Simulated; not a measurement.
# Calculations on AlSiH6O2F

## 1. Relaxation

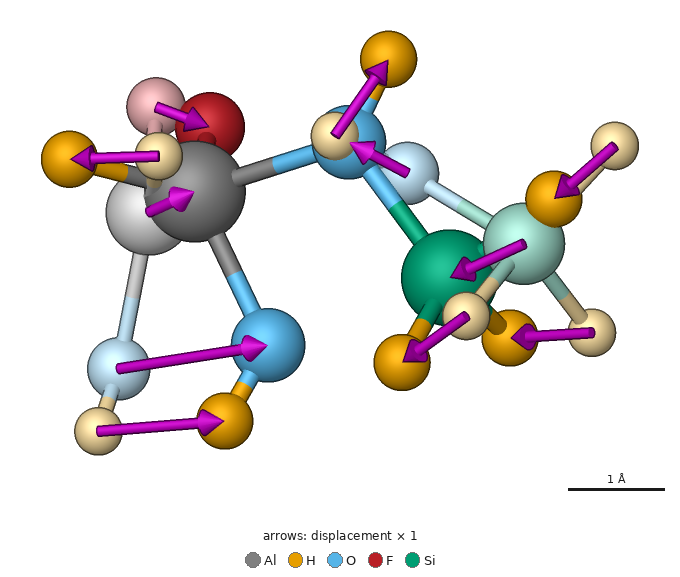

This is a relaxation of AlSiH$_{6}$O$_{2}$F. The starting structure is drawn faded, the final one solid; purple arrows show the displacements, at their true length. The two geometries are superimposed by the best rigid fit.

A ball-and-stick model, seen at a tilt.

The run was meant to prepare an end point of a later path (reaction) calculation, from a guessed geometry; whether the relaxed structure still is that end point isn't judged here.

Theory: RKS B3LYP-D4/cc-pVDZ. Set-up: no spin polarisation; force threshold 0.03 eV/Å; at most 50 steps.

Q: What did the optimiser do to the structure, and how much energy did it gain?

A: An O atom moves most after the best rigid fit: 1.88 Å. Largest moves by element: O 1.88 Å, H 1.48 Å, Si 0.95 Å, Al 0.66 Å, F 0.61 Å. Among the contacts that change: O–Si 5.088 → 2.280 Å, Al–Si 4.454 → 3.083 Å, Al–O 2.965 → 1.925 Å, O–Si 1.706 → 1.800 Å. New bonds form, among them: Al–O (2.96 → 1.92 Å). Bond angles that change, for instance: O–Si–H 110.8° → 94.2°, O–Si–H 105.7° → 115.7°, H–Si–H 110.5° → 118.2°. Among other motions, groups turn about O–Si by about 95°, Al–O by about 30°. Over 16 accepted moves (17 points after the start) the energy falls by 1.067 eV. Largest force component: 0.83 eV/Å at the start, 0.019 eV/Å at the end. The line search rejected the trial step at point 16 of the run, counted from 0.

## 2. Relaxation

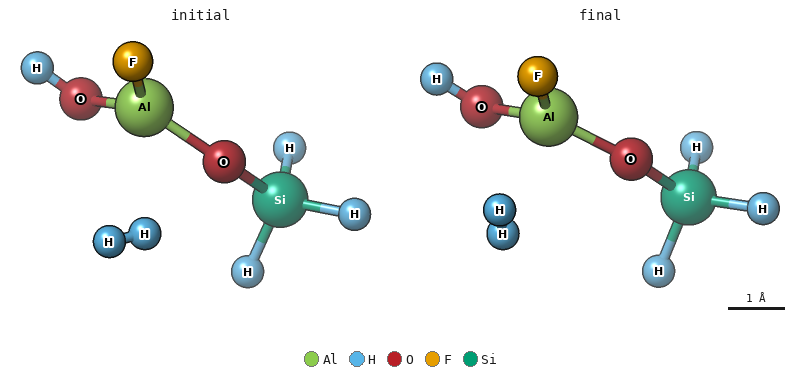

The structure of AlSiH6O2F before (left) and after (right) a relaxation, at one scale.

Style: ball-and-stick. Shown from a free direction.

The run was meant to prepare an end point of a later path (reaction) calculation, from a guessed geometry; whether the relaxed structure still is that end point isn't judged here.

Method: RKS B3LYP-D4/cc-pVDZ.

Input file:
```yaml
crystal:
  periodic: [false, false, false]
  atoms:
    - { symbol: Al, position_ang: [0.139647, 0.53333, -0.14379] }
    - { symbol: H, position_ang: [-0.643104, -1.020757, 1.994494] }
    - { symbol: O, position_ang: [1.682135, -0.07812, -0.579008] }
    - { symbol: H, position_ang: [1.782994, -0.682382, -1.325487] }
    - { symbol: F, position_ang: [-1.24367, 0.116571, -1.009558] }
    - { symbol: O, position_ang: [-0.005197, 1.670253, 1.17952] }
    - { symbol: Si, position_ang: [0.856433, 2.769475, 2.118311] }
    - { symbol: H, position_ang: [1.580021, 2.04741, 3.212307] }
    - { symbol: H, position_ang: [1.850776, 3.516953, 1.284145] }
    - { symbol: H, position_ang: [-0.112842, 3.735209, 2.71882] }
    - { symbol: H, position_ang: [-0.544292, -0.307242, 2.029448] }
basis:
  gaussian: { orbitals: cc-pVDZ }
hamiltonian:
  xc: b3lyp
  dispersion: d4
relax:
  f_tol: 0.03
  max_steps: 50
```

Launched with:
```bash
dft run input.yaml --threads 2 --pin off --max-ram 3072MiB --backend cpu --events-out ev --progress --plain --runs-dir out
```

Q: What changed between the two?

A: The largest move after the best rigid fit is that of H11, 0.75 Å. By element the largest moves are H 0.75 Å, F 0.29 Å, Al 0.19 Å, O 0.19 Å, Si 0.19 Å. Among the contacts that change: H2–H11 0.721 → 0.767 Å, Al1–O6 1.751 → 1.709 Å, Al1–F5 1.684 → 1.690 Å, O6–Si7 1.683 → 1.677 Å. Bond angles that change, for instance: Al1–O6–Si7 143.5° → 149.6°. Over 20 accepted moves (27 points after the start) the energy falls by 0.135 eV. The largest force component goes from 1.8 to 0.022 eV/Å. The line search rejected the trial steps at points 3, 12, 14, 19, 20, 24, 25 of the run, counted from 0. The forces were under the threshold at step 9 (counted from 0), but the run went on from there. Cost: 51 s on 2 threads of Intel(R) Xeon(R) 6975P-C (Granite Rapids) (shared host), peak memory 0.27 GiB.

Limits of the set-up: the start holds two separate molecules, 2.2 Å apart at their closest, whose relative position is a soft coordinate.

## 3. Path

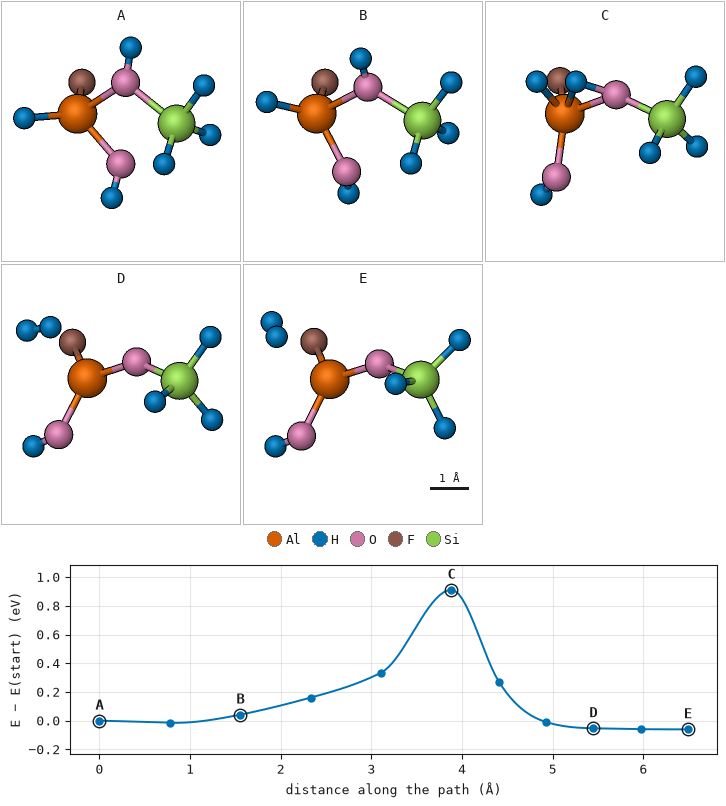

A nudged-elastic-band calculation for AlSiH$_{6}$O$_{2}$F. Images are numbered from 0 (start) to 10 (end). Frames A to E are images 0, 2, 5, 8, 10. A ball-and-stick model, seen at a tilt.

Theory: RKS B3LYP-D4/cc-pVDZ. Run with 9 movable images; climbing image; force threshold 0.05 eV/Å; iteration limit 60; starting path through a guess of the saddle point.

Q: What happens along the path, and what is the barrier?

A: Breaking: Al–H (1.58 → 2.36 Å), H–O (0.97 → 2.91 Å). Forming: H–H (3.51 → 0.77 Å). The energy climbs by 0.91 eV to image 5 and then falls by 0.97 eV, so the end point sits at −0.06 eV. The band is converged. At the top, the vibrational analysis gives one imaginary mode (1227i cm⁻¹), as a transition state must have.
